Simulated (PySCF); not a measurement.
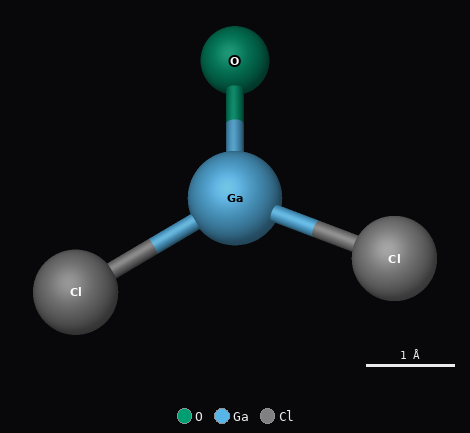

The structure (ball-and-stick view, seen at a tilt). Sticks mark near contacts. Bond lengths as drawn: Cl–Ga 2.11 Å and Ga–O 1.79 Å.

## GaCl2O (charge +1): single-point calculation

GaCl2O, charge +1, computed with M06-2X/aug-cc-pVDZ, RKS (PySCF 2.14.0).

The geometry is that of the parent species in another charge or spin state. The geometry comes from this level: PBE0-D4/def2-TZVP.

Input file (run.py)
```python
from pyscf import gto, dft

system = gto.M(
    atom='geometry.xyz',
    spin=0,
    charge=1,
    basis='aug-cc-pvdz',
    verbose=3,
    max_memory=1860,
)

mf = dft.RKS(system, xc='m06-2x')
mf.grids.level = 5
mf.conv_tol = 1e-10
mf.kernel()
if not mf.converged:
    mf = mf.newton().run(mf.mo_coeff, mf.mo_occ)

e_final = mf.e_tot
print('E(%s) = %.9f' % ('M06-2X', e_final))
```

File geometry.xyz
```
4
Cl2GaO
O      0.746300     1.055700     1.312100
Ga     0.035800     0.016900     0.034200
Cl     0.760400    -1.952900    -0.180900
Cl    -1.486800     0.819800    -1.185700
```

Run as:
```bash
OMP_NUM_THREADS=1 python run.py
```

Log
```
converged SCF energy = -2919.95903465643
E(M06-2X) = -2919.959034656
```

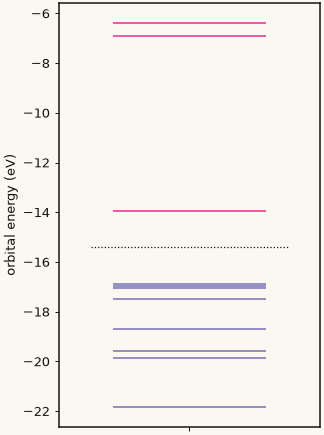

Orbital energies near the frontier; the dotted line parts filled from empty levels, and levels within 0.02 eV of each other stand side by side. Highest filled −16.87 eV, lowest empty −13.95 eV, 2.92 eV apart.

Results in brief

```csv
quantity,value
outcome,converged
total energy,−2919.959035 hartree
basis functions,113
HOMO,−16.87 eV
LUMO,−13.95 eV
hardware,"1 thread of AMD EPYC (Zen 3), 189 GiB of memory available, shared host"
wall time,88 s
peak memory,0.62 GiB
```

Notes

Further notes kept with the run: dipole of an ion depends on the origin.
